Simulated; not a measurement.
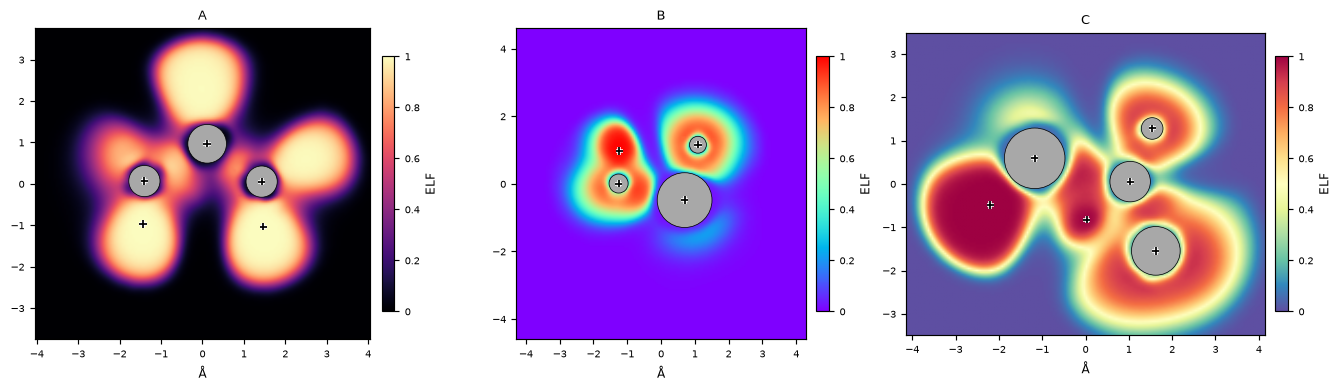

The ELF of 3 systems, each on a plane through atoms (crosses mark nuclei in the plane; grey discs cover the cores).

Computed with an electronic-structure code, RKS PBE0-D4/def2-TZVPP.

System 1: CH6AlFO, the plane of atoms F4, Al1 and O6. The reactant side of a reaction path; geometry: PBE0-D4/def2-TZVP.

```yaml
atoms:
  - { symbol: Al, position_ang: [-0.6237, 0.3311, -0.0125] }
  - { symbol: H, position_ang: [-0.9023, 1.8968, -0.1583] }
  - { symbol: C, position_ang: [0.3765, -0.4164, 1.4813] }
  - { symbol: F, position_ang: [-1.7875, -0.6629, -0.7190] }
  - { symbol: H, position_ang: [0.6569, 0.9308, -2.1257] }
  - { symbol: O, position_ang: [0.5331, 0.1041, -1.6457] }
  - { symbol: H, position_ang: [1.2988, 0.1425, 1.6701] }
  - { symbol: H, position_ang: [-0.2078, -0.3842, 2.4066] }
  - { symbol: H, position_ang: [0.6507, -1.4620, 1.3116] }
  - { symbol: H, position_ang: [0.0052, -0.4797, -2.2085] }
```

System 2: C2H7BO, the plane of atoms B1, C4 and H10. A transition-state structure; geometry: PBE0-D4/def2-TZVP.

```
atom    x (Å)    y (Å)    z (Å)
   B  -0.4930   0.0415   0.5178
   C   1.2502  -0.2519   0.4905
   O  -1.2297  -0.9531  -0.1772
   C  -1.1555   0.2334  -0.9277
   H   0.3909   0.4966  -0.2867
   H  -0.8026   0.6394   1.5000
   H   1.8698   0.5529   0.8838
   H   1.7038  -0.6945  -0.3994
   H   1.1824  -1.0389   1.2428
   H  -0.6631   0.1255  -1.8957
   H  -2.0531   0.8488  -0.9481
```

System 3: BFHS···H3Si, the plane of atoms S3, B1 and F5. A transition-state structure; geometry: PBE0-D4/def2-TZVP.

```xyz
8

B    -0.8547    0.9180    0.0710
Si    0.6617   -0.7674    0.1517
S    -1.2595    1.7699   -1.3496
H    -0.1792    0.4430   -0.9766
F    -1.2051    0.9378    1.3505
H    -0.1520   -1.8768    0.7019
H     1.3602   -1.1932   -1.0876
H     1.6286   -0.2313    1.1386
```

> Match each panel to its system.

Panel A is system 2, C2H7BO: the plane holds B, C and H. C–B (1.60 Å): the ELF peaks at about 0.75 between the atoms, as expected for a shared electron pair. Panel B is system 1, CH6AlFO: the plane holds Al, F, O and H. Al–F (1.69 Å): the ELF peaks at about 0.85 in the valence shell of F, 0.5 Å from its nucleus, and is about 0.35 at the midpoint. Panel C is system 3, BFHS···H3Si: the plane holds B, Si, S, H and F. Si2···H4 (1.86 Å): the ELF climbs to about 1 towards the hydrogen, whose own shell it is.

Time and hardware: 3 timed runs behind this (PBE0-D4/def2-TZVPP; inputs of 8 to 11 atoms) needed 1.7 to 1.9 s of wall time each, on 4 threads of Arm Neoverse V1 or Intel Xeon Platinum 8488C. Launch command: `dft run in.yaml --threads 4 --pin off --events-out ev --progress --plain --max-ram 9574MiB`. The hosts were shared, and the program was a development build.
